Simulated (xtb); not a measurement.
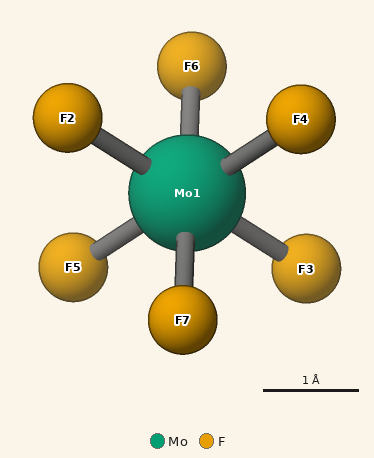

**Figure 1.** The input geometry (ball-and-stick view, seen at a tilt; atoms are numbered from 1 in the order of the input). Sticks mark near contacts. Bond lengths as drawn: F–Mo 1.74 Å.

Run report: MoF$_{6}$, energy and gradient calculation

- system: MoF$_{6}$, multiplicity 3, SMILES [F][Mo]([F])([F])([F])([F])[F]
- method: GFN2-xTB (xtb 6.7.1)

The geometry is that of the parent species in another charge or spin state. The geometry comes from this level: GFN2-xTB.

**Input file (coord)**
```
$coord
      0.000037794522      0.000037794522     -0.000056691784  mo
     -0.034657577126     -0.014002870583      3.281528312674  f
      0.025794761601      0.019010644814     -3.281566107196  f
      3.281660593503      0.006840808571      0.031067097489  f
     -3.281301545539     -0.012037555414     -0.029800980985  f
     -0.004535342699      3.281792874331      0.015004425430  f
      0.013020212999     -3.281622798980     -0.016138261104  f
$end
```

Command:
```bash
xtb coord --grad --gfn 2 -u 2 > out.txt 2> xtb.err
```

**What the program printed**
```
* xtb version 6.7.1
   ID    Z sym.   atoms
    1   42 mo     1
    2    9 f      2-7

           -------------------------------------------------
          |                Calculation Setup                |
           -------------------------------------------------

          program call               : xtb coord --grad --gfn 2 -u 2
          coordinate file            : coord
          omp threads                :                     1

           -------------------------------------------------
          |                 G F N 2 - x T B                 |
           -------------------------------------------------

      * Hamiltonian:
        H0-scaling (s, p, d)           1.850000    2.230000    2.230000
        zeta-weighting                 0.500000
      * Dispersion:
        s8                             2.700000
        a1                             0.520000
        a2                             5.000000
        s9                             5.000000
      * Repulsion:
        kExp                           1.500000    1.000000
        rExp                           1.000000
      * Coulomb:
        alpha                          2.000000
        third order                    shell-resolved
        anisotropic                    true
        a3                             3.000000
        a5                             4.000000
        cn-shift                       1.200000
        cn-exp                         4.000000
        max-rad                        5.000000

          ...................................................
          :                      SETUP                      :
          :.................................................:
          :  # basis functions                  34          :
          :  # atomic orbitals                  33          :
          :  # shells                           15          :
          :  # electrons                        48          :
          :  max. iterations                   250          :
          :  Hamiltonian                  GFN2-xTB          :
          :  restarted?                      false          :
          :  GBSA solvation                  false          :
          :  PC potential                    false          :
          :  electronic temp.          300.0000000     K    :
          :  accuracy                    1.0000000          :
          :  -> integral cutoff          0.2500000E+02      :
          :  -> integral neglect         0.1000000E-07      :
          :  -> SCF convergence          0.1000000E-05 Eh   :
          :  -> wf. convergence          0.1000000E-03 e    :
          :  Broyden damping             0.4000000          :
          :  net charge                          0          :
          :  unpaired electrons                  2          :
          ...................................................

 iter      E             dE          RMSdq      gap      omega  full diag
   1    -30.5930997 -0.305931E+02  0.497E+00    0.00       0.0  T
   2    -30.6148933 -0.217937E-01  0.325E+00    0.00       1.0  T
   3    -30.6142242  0.669098E-03  0.224E+00    0.02       1.0  T
   4    -30.6064934  0.773088E-02  0.469E+00    0.04       1.0  T
   5    -30.6139291 -0.743574E-02  0.162E+00    0.01       1.0  T
   6    -30.6168308 -0.290168E-02  0.570E-01    0.00       1.0  T
   7    -30.6166125  0.218267E-03  0.429E-01    0.00       1.0  T
   8    -30.6170057 -0.393173E-03  0.176E-01    0.00       1.0  T
   9    -30.6170015  0.417524E-05  0.174E-01    0.00       1.0  T
  10    -30.6170508 -0.493245E-04  0.172E-01    0.00       1.0  T
  11    -30.6170442  0.660314E-05  0.624E-02    0.00       1.0  T
  12    -30.6170650 -0.207356E-04  0.621E-02    0.00       1.0  T
  13    -30.6170671 -0.216865E-05  0.595E-03    0.00       6.4  T
  14    -30.6170672 -0.492140E-07  0.555E-03    0.00       6.8  T
  15    -30.6170672 -0.118637E-07  0.138E-03    0.00      27.4  T
  16    -30.6170672 -0.300316E-08  0.109E-03    0.00      34.8  T
  17    -30.6170672 -0.407290E-09  0.188E-03    0.00      20.1  T
  18    -30.6170672 -0.174838E-08  0.201E-03    0.00      18.8  T
  19    -30.6170672 -0.175389E-08  0.996E-05    0.00     379.7  T
  20    -30.6170672 -0.102283E-10  0.310E-05    0.00    1220.8  T

   *** convergence criteria satisfied after 20 iterations ***

         #    Occupation            Energy/Eh            Energy/eV
      -------------------------------------------------------------
         1        2.0000           -0.9463362             -25.7511
       ...           ...                  ...                  ...
        19        1.9959           -0.5774356             -15.7128
        20        1.9959           -0.5774277             -15.7126
        21        1.9958           -0.5774136             -15.7122
        22        1.6724           -0.5728921             -15.5892
        23        1.6723           -0.5728913             -15.5892
        24        1.6717           -0.5728890             -15.5891
        25        0.3353           -0.3414344              -9.2909 (HOMO)
        26        0.3333           -0.3414259              -9.2907 (LUMO)
        27        0.3314           -0.3414179              -9.2905
        28                          0.2710751               7.3763
        29                          0.2711767               7.3791
        30                          0.2712722               7.3817
       ...                                ...                  ...
        33                          0.3989685              10.8565
      -------------------------------------------------------------
                  HL-Gap            0.0000086 Eh            0.0002 eV
             Fermi-level           -0.4571467 Eh          -12.4396 eV

 transition dipole moment (au) for excitation:          24          25
     X       Y       Z
  -0.0018  -0.0019  -0.0003  total (au/Debye):    0.003   0.007
 dE (eV)             :    6.298
 oscillator strength :  0.15500E-05

 SCC (total)                   0 d,  0 h,  0 min,  0.008 sec
 SCC setup                      ...        0 min,  0.000 sec (  0.746%)
 Dispersion                     ...        0 min,  0.000 sec (  0.219%)
 classical contributions        ...        0 min,  0.000 sec (  0.117%)
 integral evaluation            ...        0 min,  0.001 sec ( 11.276%)
 iterations                     ...        0 min,  0.004 sec ( 51.774%)
 molecular gradient             ...        0 min,  0.002 sec ( 21.095%)
 printout                       ...        0 min,  0.001 sec ( 14.676%)

         :::::::::::::::::::::::::::::::::::::::::::::::::::::
         ::                     SUMMARY                     ::
         :::::::::::::::::::::::::::::::::::::::::::::::::::::
         :: total energy             -30.566228821731 Eh    ::
         :: gradient norm              0.112798843985 Eh/a0 ::
         :: HOMO-LUMO gap              0.000233233297 eV    ::
         ::.................................................::
         :: SCC energy               -30.617066308358 Eh    ::
         :: -> isotropic ES            0.129499317603 Eh    ::
         :: -> anisotropic ES         -0.002311229264 Eh    ::
         :: -> anisotropic XC         -0.001614052214 Eh    ::
         :: -> dispersion             -0.004595180478 Eh    ::
         :: repulsion energy           0.050837486627 Eh    ::
         :: add. restraining           0.000000000000 Eh    ::
         :: total charge               0.000000000000 e     ::
         :::::::::::::::::::::::::::::::::::::::::::::::::::::

           -------------------------------------------------
          |                Property Printout                |
           -------------------------------------------------

    * Orbital Energies and Occupations

         #    Occupation            Energy/Eh            Energy/eV
      -------------------------------------------------------------
         1        2.0000           -0.9463362             -25.7511
       ...           ...                  ...                  ...
        13        2.0000           -0.5937399             -16.1565
        14        2.0000           -0.5864155             -15.9572
        15        2.0000           -0.5864125             -15.9571
        16        1.9986           -0.5784820             -15.7413
        17        1.9986           -0.5784736             -15.7411
        18        1.9986           -0.5784693             -15.7410
        19        1.9959           -0.5774356             -15.7128
        20        1.9959           -0.5774277             -15.7126
        21        1.9958           -0.5774136             -15.7122
        22        1.6724           -0.5728921             -15.5892
        23        1.6723           -0.5728913             -15.5892
        24        1.6717           -0.5728890             -15.5891
        25        0.3353           -0.3414344              -9.2909 (HOMO)
        26        0.3333           -0.3414259              -9.2907 (LUMO)
        27        0.3314           -0.3414179              -9.2905
        28                          0.2710751               7.3763
        29                          0.2711767               7.3791
        30                          0.2712722               7.3817
        31                          0.3502497               9.5308
        32                          0.3988492              10.8532
        33                          0.3989685              10.8565
      -------------------------------------------------------------
                  HL-Gap            0.0000086 Eh            0.0002 eV
             Fermi-level           -0.4571467 Eh          -12.4396 eV

     #   Z          covCN         q      C6AA      α(0)
     1  42 mo       4.419     1.390   314.120    36.453
     2   9 f        0.736    -0.232    11.574     4.018
     3   9 f        0.737    -0.232    11.574     4.018
     4   9 f        0.736    -0.232    11.574     4.018
     5   9 f        0.737    -0.232    11.574     4.018
     6   9 f        0.736    -0.232    11.574     4.018
     7   9 f        0.737    -0.232    11.574     4.018

 Mol. C6AA /au·bohr⁶  :       1392.739694
 Mol. C8AA /au·bohr⁸  :      72682.746709
 Mol. α(0) /au        :         60.559713

Wiberg/Mayer (AO) data.
largest (>0.10) Wiberg bond orders for each atom

 ---------------------------------------------------------------------------
     #   Z sym  total        # sym  WBO       # sym  WBO       # sym  WBO
 ---------------------------------------------------------------------------
     1  42 mo   5.354 --     5 f    0.893     4 f    0.893     3 f    0.892
                             2 f    0.892     6 f    0.892     7 f    0.892
     2   9 f    1.051 --     1 mo   0.892
     3   9 f    1.051 --     1 mo   0.892
     4   9 f    1.051 --     1 mo   0.893
     5   9 f    1.051 --     1 mo   0.893
     6   9 f    1.051 --     1 mo   0.892
     7   9 f    1.051 --     1 mo   0.892
 ---------------------------------------------------------------------------

Topologies differ in total number of bonds
Writing topology from bond orders to xtbtopo.mol

molecular dipole:
                 x           y           z       tot (Debye)
 q only:        0.000       0.000      -0.000
   full:        0.000       0.000      -0.000       0.000
molecular quadrupole (traceless):
                xx          xy          yy          xz          yz          zz
 q only:        0.000      -0.002      -0.000      -0.000       0.002      -0.000
  q+dip:        0.002      -0.002      -0.002      -0.000       0.002      -0.001
   full:        0.002      -0.001      -0.002      -0.000       0.001      -0.001

           -------------------------------------------------
          | TOTAL ENERGY              -30.566228821731 Eh   |
          | GRADIENT NORM               0.112798843985 Eh/α |
          | HOMO-LUMO GAP               0.000233233297 eV   |
           -------------------------------------------------

------------------------------------------------------------------------
------------------------------------------------------------------------
 total:
 *  cpu-time:     0 d,  0 h,  0 min,  0.015 sec
 * ratio c/w:     0.999 speedup
 SCF:
 *  cpu-time:     0 d,  0 h,  0 min,  0.008 sec
 * ratio c/w:     1.000 speedup
```

**Standard error**
```
normal termination of xtb
```

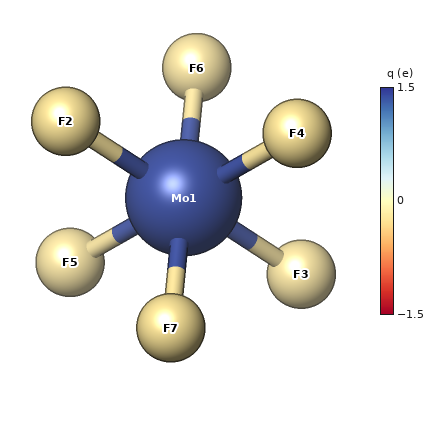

**Figure 2.** Mulliken charges, as the colour of each atom (ball-and-stick view, seen at a tilt; atoms are numbered from 1 in the order of the input). By element: Mo +1.39 and F −0.23 e.

**Key numbers**

| quantity | value |
| --- | --- |
| outcome | converged |
| electrons treated | 48 |
| total energy | −30.566229 hartree |
| dispersion energy | −0.004595 hartree |
| basis functions | 34 |
| largest force | 2.371 eV/Å |
| dipole moment | 0.00 D |
| hardware | 1 thread of Intel Xeon (Sapphire Rapids), 16 GiB of memory available, shared host |
| peak memory | 0.072 GiB |
